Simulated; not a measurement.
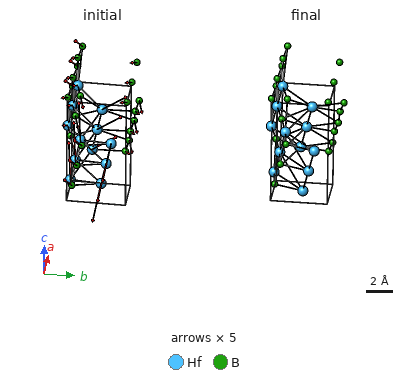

The structure of a crystal of HfB (a generated structure, set up in P1) (coarse preliminary run) before (left) and after (right) a relaxation, at one scale. The red arrows give the displacements (the part carried along by the change of the cell is left out), 5 times their true length.

A ball-and-stick model of the cell of the calculation, repeated 3 × 1 × 1 with one cell outlined, seen from a free direction.

Level of theory: DFT PBE, scalar-relativistic, plane waves, PAW.

Input
```yaml
crystal:
  lattice:
    - [0.0104726737, 0.0477147595, -3.1252408675]
    - [-0.0169040438, -4.7190154211, 0.0718245705]
    - [-9.1530245246, -0.0338080876, 0.0315288307]
  atoms:
    - { symbol: Hf, position: [-0.1102417801, 0.513578728, 1.0187984606] }
    - { symbol: Hf, position: [0.0553044911, 0.4262283959, 0.5262425716] }
    - { symbol: Hf, position: [0.0444225404, 1.0127421178, 0.7496449994] }
    - { symbol: Hf, position: [0.0256583791, 1.0603674591, 0.2090975596] }
    - { symbol: B, position: [0.7762584543, -0.0063632298, 0.4984191252] }
    - { symbol: B, position: [0.7781767903, 0.0241437657, -0.0015253838] }
    - { symbol: B, position: [0.2039638992, 0.9750989948, 0.5047609424] }
    - { symbol: B, position: [0.2264572257, 0.9942037685, -0.0054382751] }
basis:
  ecutwfc: 420
kpoints:
  mp_grid: { grid: [8, 6, 4] }
hamiltonian:
  xc: pbe
scf:
  occupations: { method: gaussian, width: 0.2 }
  lower_state_search: "off"
output:
  forces: true
  stress: true
  eigenvalues: true
relax:
  adjacent_minimum: "off"
  f_tol: 0.025
  max_steps: 60
  cell: { stress_tol: 0.25 }
```

Run as
```bash
dft run input.yaml --threads 1 --pin off --max-ram 2560MiB --backend cpu --events-out ev --progress --plain --runs-dir out
```

Question: Describe what moved and what it gained.

Answer: The run was cut off at its time limit before the relaxation converged, so the last structure is only a point on the way. The energy falls by 794 meV per atom in 5 geometry steps. The largest force component goes from 12 to 1.2 eV/Å. Pressure: 12.43 GPa at the start and −0.46 GPa at the end. The largest moves relative to the cell, 0.74 Å, are those of Hf1 and Hf4. Hf1 goes roughly along [−3 0 −1]. Largest moves by element: Hf 0.74 Å, B 0.35 Å. The volume changes by −4.2 %, with a 3.126 → 3.148 Å (+0.7 %), b 4.720 → 4.526 Å (−4.1 %), c 9.153 → 9.082 Å (−0.8 %), α 89.6° → 88.6°, β 90.4° → 90.6°, γ 91.7° → 89.8°. Among the contacts that change: Hf4–B5 3.545 → 2.618 Å, Hf1–Hf4 2.789 → 3.606 Å, Hf1–Hf3 4.337 → 3.603 Å, Hf2–Hf4 4.157 → 3.424 Å. New bonds form: Hf1–B8 (3.13 → 2.59 Å), Hf2–Hf4 (4.16 → 3.42 Å), Hf4–B5 (3.54 → 2.62 Å). Bond angles that change, for instance: Hf2–B7–B5 72.6° → 90.1°, Hf2–B7–B5 101.3° → 84.7°, Hf3–B7–Hf4 152.4° → 168.9°. The space group stays P1 (No. 1).

Run time: the PBE cell relaxation behind this (8 atoms in its input) was stopped at its time limit after 9.5 min of wall time on one thread of Intel Xeon Platinum 8488C (Sapphire Rapids), with a peak memory of 0.89 GiB. The host was shared, so the time is rough. The program was a development build.
